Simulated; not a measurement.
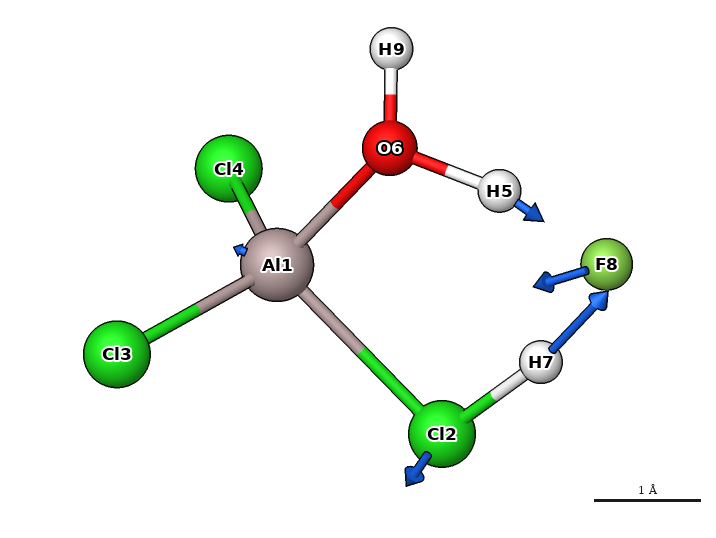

Arrows show the forces on the atoms, 0.4 Å of arrow for 1 eV/Å; forces under a tenth of the largest aren't drawn. Level of theory: PBE0-D4/def2-SVP.

On which atom is the force largest, and how large is it?

Answer. On H7: 2.39 eV/Å.

Which bond do the forces act along most?

Answer. Cl2–H7, now 1.393 Å: the forces push its atoms apart, so a first step downhill lengthens it.

List the force components in the frame of the picture (x right, y up, z towards the viewer), in eV/Å.

```
atom     Fx     Fy     Fz
 Al1  −0.32   0.13  −0.03
 Cl2  −0.53  −0.77  −0.67
 Cl3   0.00   0.00   0.00
 Cl4   0.00   0.00   0.00
  H5   0.69  −0.48   0.04
  O6   0.11   0.07   0.08
  H7   1.35   1.42   1.37
  F8  −1.30  −0.40  −0.79
  H9   0.00   0.03  −0.01
```

Cost: the PBE0-D4/def2-SVP run behind this (9 atoms in its input) needed 39 s of wall time on 8 threads of Arm Neoverse V1. The host was shared, so the time is rough. The program was a development build.
